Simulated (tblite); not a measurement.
## Geometry relaxation, with input and output: C$_{5}$H$_{14}$N$_{2}$Si$_{2}$ (part 1 of 4)

The run: geometry relaxation of C$_{5}$H$_{14}$N$_{2}$Si$_{2}$. Method and program: GFN2-xTB geometry optimisation, gas phase (tblite 0.8.0).

It belongs to a series of runs on one base structure; here: NH inserted into a C-Si bond.

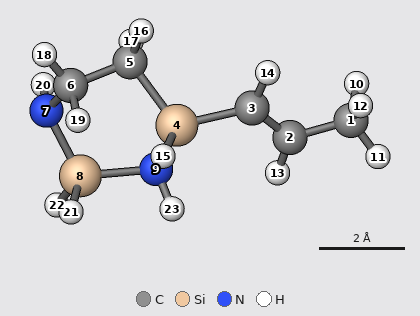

Figure 1. The starting structure (ball-and-stick view, seen at a tilt; atoms are numbered from 1 in the order of the input). Bond lengths as drawn: C–C 1.34 to 1.54 Å, C–H 1.06 to 1.13 Å, C–N 1.43 Å, C–Si 1.83 to 1.87 Å, H–N 1.02 to 1.04 Å, H–Si 1.48 to 1.49 Å and N–Si 1.77 to 1.81 Å.

Input
```
{"job": {"kind": "relax", "xc": "GFN2-xTB", "basis": "xTB"}, "charge": 0, "multiplicity": 1}
C      4.084500    -0.235800    -0.530500
C      2.602700    -0.442400    -0.703800
C      1.783400    -0.047600     0.282700
Si    -0.032100    -0.251100     0.167300
C     -0.991000     1.201800     0.853200
C     -2.444300     0.703500     0.917700
N     -3.086300     0.719700    -0.357500
Si    -2.439600    -0.593100    -1.359000
N     -0.635900    -0.554200    -1.477900
H      4.294700     0.839500    -0.788200
H      4.632700    -0.943600    -1.171800
H      4.352400    -0.391700     0.546500
H      2.222000    -0.917400    -1.573500
H      2.238900     0.422100     1.141100
H     -0.417500    -1.423500     0.987000
H     -0.645900     1.486600     1.877800
H     -0.926700     2.068000     0.166700
H     -2.986200     1.182700     1.738900
H     -2.347400    -0.377100     1.226800
H     -3.106700     1.630500    -0.820600
H     -2.732900    -1.860800    -0.640100
H     -3.073200    -0.652800    -2.693600
H     -0.350300    -1.536300    -1.687300
```

The first line tells a small driver script what to run in tblite; the rest is the geometry in Å.

Hardware: 1 CPU thread, shared host.

Command:
```bash
OMP_NUM_THREADS=1 python <driver script> task.json out
```

Log
```
step      E/eV     max force
  0    -738.59944    1.889
  1    -738.79464    1.482
  2    -738.90264    0.852
  3    -738.97876    0.572
  4    -739.05947    0.577
  5    -739.11138    0.630
  6    -739.19747    0.690
  7    -739.25994    0.535
  8    -739.30969    0.355
  9    -739.34293    0.373
 10    -739.37391    0.375
 11    -739.40308    0.377
 12    -739.43014    0.326
 13    -739.44965    0.432
 14    -739.46217    0.353
 15    -739.47192    0.257
 16    -739.47947    0.173
 17    -739.48467    0.147
 18    -739.48882    0.156
 19    -739.49276    0.126
 20    -739.49567    0.109
 21    -739.49826    0.106
 22    -739.50096    0.118
 23    -739.50380    0.118
 24    -739.50626    0.127
 25    -739.50829    0.109
 26    -739.51003    0.104
 27    -739.51160    0.111
 28    -739.51315    0.111
 29    -739.51473    0.082
 30    -739.51646    0.112
 31    -739.51842    0.111
 32    -739.52058    0.119
 33    -739.52285    0.108
 34    -739.52515    0.091
 35    -739.52754    0.129
 36    -739.52989    0.115
 37    -739.53199    0.082
 38    -739.53386    0.088
 39    -739.53591    0.120
 40    -739.53835    0.128
 41    -739.54097    0.143
 42    -739.54364    0.120
 43    -739.54648    0.122
 44    -739.54942    0.142
 45    -739.55216    0.141
 46    -739.55459    0.098
 47    -739.55697    0.106
 48    -739.55991    0.120
 49    -739.56362    0.142
 50    -739.56665    0.172
 51    -739.56633    0.219
 52    -739.57116    0.115
 53    -739.57283    0.102
 54    -739.57689    0.107
 55    -739.57933    0.103
 56    -739.58252    0.138
 57    -739.58488    0.116
 58    -739.58767    0.099
 59    -739.58917    0.088
 60    -739.59100    0.081
 61    -739.59220    0.065
 62    -739.59307    0.068
 63    -739.59386    0.071
 64    -739.59480    0.059
 65    -739.59572    0.058
 66    -739.59641    0.070
 67    -739.59696    0.069
 68    -739.59752    0.057
 69    -739.59819    0.056
 70    -739.59863    0.035
 71    -739.59889    0.037
 72    -739.59910    0.031
 73    -739.59932    0.029
 74    -739.59953    0.028
 75    -739.59971    0.028
 76    -739.59988    0.031
 77    -739.60008    0.028
 78    -739.60031    0.034
 79    -739.60054    0.033
 80    -739.60076    0.028
 81    -739.60097    0.027
 82    -739.60122    0.034
 83    -739.60152    0.040
 84    -739.60183    0.039
 85    -739.60212    0.034
 86    -739.60237    0.028
 87    -739.60259    0.030
 88    -739.60284    0.037
 89    -739.60316    0.033
 90    -739.60353    0.046
 91    -739.60382    0.033
 92    -739.60406    0.032
 93    -739.60429    0.028
 94    -739.60450    0.025
 95    -739.60466    0.029
 96    -739.60476    0.018
 97    -739.60484    0.020
 98    -739.60495    0.024
 99    -739.60511    0.027
100    -739.60528    0.025
101    -739.60542    0.025
102    -739.60553    0.019
103    -739.60561    0.018
104    -739.60571    0.022
105    -739.60582    0.025
106    -739.60594    0.025
107    -739.60607    0.021
108    -739.60619    0.026
109    -739.60632    0.029
110    -739.60648    0.033
111    -739.60666    0.030
112    -739.60685    0.026
113    -739.60701    0.023
114    -739.60718    0.029
115    -739.60738    0.037
116    -739.60757    0.034
117    -739.60772    0.021
118    -739.60783    0.024
119    -739.60793    0.022
120    -739.60804    0.030
121    -739.60812    0.024
122    -739.60817    0.012
123    -739.60820    0.014
124    -739.60825    0.018
125    -739.60834    0.027
126    -739.60844    0.028
127    -739.60851    0.017
128    -739.60854    0.011
129    -739.60857    0.012
130    -739.60859    0.013
131    -739.60862    0.012
132    -739.60865    0.009
```

Trajectory as extended XYZ (Å, eV, eV/Å), 35 of the 133 frames kept, from step=0 to step=132
```
23
Properties=species:S:1:pos:R:3:forces:R:3 step=0 energy=-738.59944
C     4.0845   -0.2358   -0.5305   -0.0560   0.2530   0.0590
C     2.6027   -0.4424   -0.7038    0.2420   0.5980   1.7750
C     1.7834   -0.0476    0.2827    0.9630  -0.2130  -1.1140
Si   -0.0321   -0.2511    0.1673   -0.3680  -0.4240  -0.5150
C    -0.9910    1.2018    0.8532   -0.0950   0.6030   0.4140
C    -2.4443    0.7035    0.9177    0.8770  -0.8150   0.9070
N    -3.0863    0.7197   -0.3575    0.2530  -1.0280  -1.2600
Si   -2.4396   -0.5931   -1.3590   -0.0410   0.2590  -0.0630
N    -0.6359   -0.5542   -1.4779   -0.6750  -1.2040   0.9520
H     4.2947    0.8395   -0.7882    0.1670  -1.1270   0.0960
H     4.6327   -0.9436   -1.1718    0.0270   0.5780   0.3170
H     4.3524   -0.3917    0.5465   -0.0790   0.1410  -1.0230
H     2.2220   -0.9174   -1.5735   -0.0850  -0.1330  -0.4860
H     2.2389    0.4221    1.1411   -0.1230  -0.0190   0.0700
H    -0.4175   -1.4235    0.9870    0.1430  -0.0610   0.1730
H    -0.6459    1.4866    1.8778   -0.2270  -0.0440  -0.8970
H    -0.9267    2.0680    0.1667   -0.0360  -0.2070   0.6150
H    -2.9862    1.1827    1.7389   -0.3430   0.3850  -0.4130
H    -2.3474   -0.3771    1.2268   -0.5990   0.9090  -0.0880
H    -3.1067    1.6305   -0.8206    0.0070  -0.2940   0.4770
H    -2.7329   -1.8608   -0.6401   -0.1820   0.3290  -0.0930
H    -3.0732   -0.6528   -2.6936    0.3270   0.2890   0.3710
H    -0.3503   -1.5363   -1.6873   -0.0980   1.2250  -0.2730
23
Properties=species:S:1:pos:R:3:forces:R:3 step=4 energy=-739.05947
C     4.0852   -0.2396   -0.5366    0.0510   0.0110   0.0010
C     2.6268   -0.4478   -0.6755   -0.0320   0.0970   0.0180
C     1.7917   -0.0355    0.2575   -0.0390   0.0620   0.0920
Si   -0.0372   -0.2713    0.1645    0.0510  -0.1210   0.3460
C    -0.9931    1.1941    0.8524    0.0390   0.1160   0.1240
C    -2.4252    0.6936    0.9265   -0.1230  -0.2270   0.1070
N    -3.0384    0.6637   -0.3823   -0.1510  -0.0070   0.0540
Si   -2.4476   -0.6097   -1.3723   -0.3190  -0.1070   0.2310
N    -0.7110   -0.6058   -1.3936    0.4260  -0.1850  -0.1290
H     4.3255    0.7809   -0.7948    0.1770   0.3190  -0.1960
H     4.6498   -0.9034   -1.1583    0.3380  -0.3220  -0.3390
H     4.3636   -0.3830    0.4937    0.2280  -0.0680   0.3670
H     2.2439   -0.9018   -1.5700    0.0350  -0.0770  -0.2240
H     2.2172    0.4185    1.1446   -0.1340  -0.0040  -0.0240
H    -0.3977   -1.4301    1.0120    0.1640  -0.0640   0.2420
H    -0.6496    1.4959    1.8370    0.0740  -0.0370   0.1150
H    -0.9359    2.0729    0.2137   -0.0570   0.0790  -0.0230
H    -3.0215    1.2224    1.6794   -0.1530   0.3220  -0.3600
H    -2.3993   -0.3486    1.2467   -0.1640   0.0100   0.2820
H    -3.1086    1.5902   -0.7750   -0.0730   0.0070  -0.0350
H    -2.7624   -1.8321   -0.6479   -0.3980  -0.2600   0.1270
H    -3.0426   -0.6179   -2.6766   -0.0190   0.2250  -0.4260
H    -0.3383   -1.4785   -1.7432    0.0770   0.2300  -0.3480
23
Properties=species:S:1:pos:R:3:forces:R:3 step=8 energy=-739.30969
C     4.1332   -0.2493   -0.5502    0.1420   0.0910  -0.0170
C     2.6499   -0.4409   -0.6737    0.2750   0.1310  -0.1150
C     1.7912   -0.0196    0.2420    0.1520  -0.2120  -0.0590
Si   -0.0393   -0.3143    0.2231   -0.0790  -0.0120  -0.2830
C    -1.0004    1.1840    0.8697   -0.1270  -0.0750   0.1460
C    -2.4462    0.6845    0.9418   -0.1510   0.2190  -0.0120
N    -3.0260    0.6128   -0.3754   -0.2600  -0.0470  -0.0830
Si   -2.4911   -0.6717   -1.3713    0.1950  -0.0330  -0.0610
N    -0.7380   -0.6782   -1.3227   -0.1620   0.0250  -0.1110
H     4.3963    0.7742   -0.8418   -0.0530  -0.1080   0.0740
H     4.7196   -0.9130   -1.1949   -0.2830   0.0020   0.2140
H     4.4285   -0.3857    0.4954    0.0580   0.0210  -0.2590
H     2.2871   -0.8886   -1.5922    0.0490   0.0380   0.1060
H     2.1708    0.4218    1.1538    0.1250   0.0420  -0.0500
H    -0.3349   -1.4583    1.1105    0.0940  -0.0100   0.2100
H    -0.6338    1.4988    1.8432   -0.0870  -0.1510   0.2290
H    -0.9618    2.0899    0.2552   -0.0050  -0.2870  -0.1150
H    -3.0927    1.3401    1.5339    0.0970   0.0460   0.2250
H    -2.4909   -0.3311    1.3510    0.0250   0.2970   0.1880
H    -3.1307    1.5443   -0.7397   -0.0520   0.0040  -0.2710
H    -2.9005   -1.8676   -0.6289   -0.2450  -0.0970  -0.1450
H    -3.0000   -0.5237   -2.7362    0.1540   0.0130   0.1900
H    -0.2951   -1.3814   -1.8906    0.1390   0.1010   0.0000
23
Properties=species:S:1:pos:R:3:forces:R:3 step=12 energy=-739.43014
C     4.1691   -0.2367   -0.5608   -0.1410   0.0010  -0.0030
C     2.6921   -0.4148   -0.6878   -0.2260  -0.1050   0.1130
C     1.8123   -0.0488    0.2313   -0.1660   0.1280   0.0610
Si   -0.0412   -0.3387    0.2189    0.0870  -0.0410   0.1850
C    -1.0225    1.1573    0.8987    0.0530  -0.1540  -0.1590
C    -2.4893    0.7161    0.9455    0.0280  -0.0080   0.0580
N    -3.0694    0.5894   -0.3790    0.1320   0.0090   0.1500
Si   -2.5006   -0.7058   -1.3639   -0.1230   0.0310   0.1970
N    -0.7548   -0.7103   -1.3217    0.0720   0.0600   0.1970
H     4.4295    0.7745   -0.8562    0.1540   0.1300  -0.0710
H     4.7080   -0.9352   -1.1865    0.0770  -0.0880  -0.1490
H     4.4785   -0.3829    0.4675    0.0500   0.0570   0.1510
H     2.3232   -0.8774   -1.5904    0.0920  -0.0260  -0.1420
H     2.1758    0.4257    1.1374    0.0740  -0.0750  -0.0640
H    -0.2823   -1.4599    1.1889    0.0570   0.1900  -0.1600
H    -0.6551    1.4611    1.8870   -0.2240  -0.1450  -0.1870
H    -0.9692    2.0361    0.2512    0.1490  -0.0480   0.0430
H    -3.1082    1.4126    1.5184    0.0200   0.1110   0.0690
H    -2.5341   -0.2585    1.4386   -0.1820   0.0410  -0.0260
H    -3.1530    1.5121   -0.7870   -0.0200  -0.1900  -0.0990
H    -3.0147   -1.9011   -0.6607    0.0220   0.1140  -0.2410
H    -2.9491   -0.4796   -2.7321    0.0490  -0.0470   0.0250
H    -0.2498   -1.3083   -1.9556   -0.0330   0.0550   0.0520
23
Properties=species:S:1:pos:R:3:forces:R:3 step=16 energy=-739.47947
C     4.1754   -0.2324   -0.5659    0.0250  -0.0240   0.0010
C     2.6912   -0.4173   -0.6850    0.0770   0.0220  -0.0760
C     1.8070   -0.0444    0.2278    0.1170   0.0290  -0.0580
Si   -0.0359   -0.3542    0.2362    0.0220   0.0680   0.0250
C    -1.0312    1.1270    0.8937   -0.0370   0.0570   0.0270
C    -2.5055    0.7337    0.9572   -0.0570  -0.0100  -0.0260
N    -3.0756    0.5745   -0.3623   -0.1230  -0.0230  -0.0070
Si   -2.5078   -0.7146   -1.3450    0.0640   0.0200  -0.0600
N    -0.7605   -0.7264   -1.2907    0.0110  -0.0340  -0.0070
H     4.4642    0.7769   -0.8724   -0.0530  -0.1030  -0.0240
H     4.7072   -0.9456   -1.1959   -0.0470   0.0730   0.0240
H     4.5055   -0.3704    0.4637   -0.0640   0.0490  -0.0220
H     2.3532   -0.8737   -1.6064   -0.0200   0.0030   0.0090
H     2.1887    0.4197    1.1280    0.0350   0.0030   0.0500
H    -0.2492   -1.4428    1.2111   -0.0210  -0.1220   0.0570
H    -0.6932    1.4235    1.8839    0.0340  -0.0240   0.0940
H    -0.9490    2.0065    0.2557    0.0980   0.0310  -0.0470
H    -3.1090    1.4654    1.5115    0.1180   0.0490  -0.0480
H    -2.5881   -0.2214    1.4794   -0.1120  -0.0380  -0.0020
H    -3.1669    1.4700   -0.8184   -0.0170   0.0280   0.0230
H    -3.0709   -1.9077   -0.7084    0.0220  -0.0720  -0.0810
H    -2.9145   -0.4631   -2.7229    0.0230  -0.0320   0.0140
H    -0.2399   -1.2562   -1.9732   -0.0950   0.0510   0.1350
23
Properties=species:S:1:pos:R:3:forces:R:3 step=19 energy=-739.49276
C     4.1809   -0.2333   -0.5676   -0.0340   0.0010  -0.0370
C     2.6993   -0.4151   -0.6927   -0.0350   0.0410   0.0010
C     1.8172   -0.0370    0.2213   -0.0020  -0.0250   0.0290
Si   -0.0302   -0.3541    0.2497    0.0760  -0.0350   0.0710
C    -1.0378    1.1228    0.8964    0.0530  -0.0520   0.0370
C    -2.5169    0.7371    0.9590   -0.0130   0.0220  -0.1000
N    -3.0949    0.5659   -0.3575   -0.0170   0.0000  -0.0380
Si   -2.5042   -0.7157   -1.3425   -0.1110  -0.0560   0.0220
N    -0.7630   -0.7316   -1.2706   -0.0390   0.0650   0.0680
H     4.4718    0.7676   -0.8844   -0.0250   0.0540  -0.0420
H     4.7046   -0.9437   -1.1998    0.0630  -0.0650   0.0080
H     4.5075   -0.3590    0.4627   -0.0360   0.0010   0.0040
H     2.3617   -0.8727   -1.6147   -0.0190   0.0340   0.0380
H     2.1989    0.4172    1.1302    0.0320  -0.0130  -0.0590
H    -0.2382   -1.4515    1.2260    0.0080  -0.0300  -0.0140
H    -0.7046    1.4054    1.8933    0.0160   0.0430   0.0440
H    -0.9275    1.9995    0.2529   -0.0190  -0.0340   0.0720
H    -3.0951    1.4956    1.5005    0.0020   0.0210  -0.0230
H    -2.6260   -0.2119    1.4947   -0.0060   0.0850  -0.0380
H    -3.1754    1.4572   -0.8264   -0.0290   0.0200   0.0640
H    -3.0897   -1.9215   -0.7388    0.0790   0.0050  -0.0860
H    -2.8985   -0.4603   -2.7217    0.0200  -0.0100  -0.0280
H    -0.2448   -1.2338   -1.9680    0.0380  -0.0710   0.0060
23
Properties=species:S:1:pos:R:3:forces:R:3 step=23 energy=-739.50380
C     4.1805   -0.2322   -0.5766    0.0130   0.0250  -0.0140
C     2.6989   -0.4078   -0.6997    0.0030  -0.0470  -0.0040
C     1.8245   -0.0367    0.2232   -0.0040  -0.0300   0.0130
Si   -0.0188   -0.3610    0.2699   -0.0910  -0.0340  -0.0350
C    -1.0330    1.1123    0.9071   -0.0310   0.0040   0.0230
C    -2.5216    0.7446    0.9473    0.0310   0.0240   0.0960
N    -3.1119    0.5644   -0.3610    0.1050   0.0520   0.0140
Si   -2.5114   -0.7172   -1.3424    0.0770   0.0650  -0.0490
N    -0.7681   -0.7226   -1.2486    0.0210  -0.0370  -0.0510
H     4.4671    0.7692   -0.9019    0.0140  -0.0200  -0.0250
H     4.7120   -0.9527   -1.1966   -0.0220   0.0260   0.0550
H     4.4949   -0.3485    0.4604   -0.0010   0.0260  -0.0580
H     2.3570   -0.8664   -1.6167   -0.0460   0.0090  -0.0440
H     2.2188    0.4149    1.1248    0.0330   0.0240   0.0350
H    -0.2313   -1.4679    1.2304    0.0290  -0.0410   0.0260
H    -0.7113    1.4016    1.9082   -0.0400  -0.0090  -0.0060
H    -0.9120    1.9882    0.2661    0.0090  -0.0070   0.0290
H    -3.0810    1.5181    1.4873   -0.0500   0.0260  -0.0550
H    -2.6522   -0.1929    1.4919    0.0270  -0.0240   0.0350
H    -3.1897    1.4589   -0.8218   -0.0550   0.0260  -0.0550
H    -3.0805   -1.9398   -0.7772   -0.0070  -0.0690   0.0140
H    -2.8854   -0.4653   -2.7280    0.0130   0.0110  -0.0310
H    -0.2503   -1.2343   -1.9443   -0.0290   0.0000   0.0870
```

The GFN2-xTB geometry optimisation behind this (23 atoms in its input) took 1.2 s (wall time) on one thread of Arm Neoverse V2, with a peak memory of 0.18 GiB. The machine was shared with other jobs.
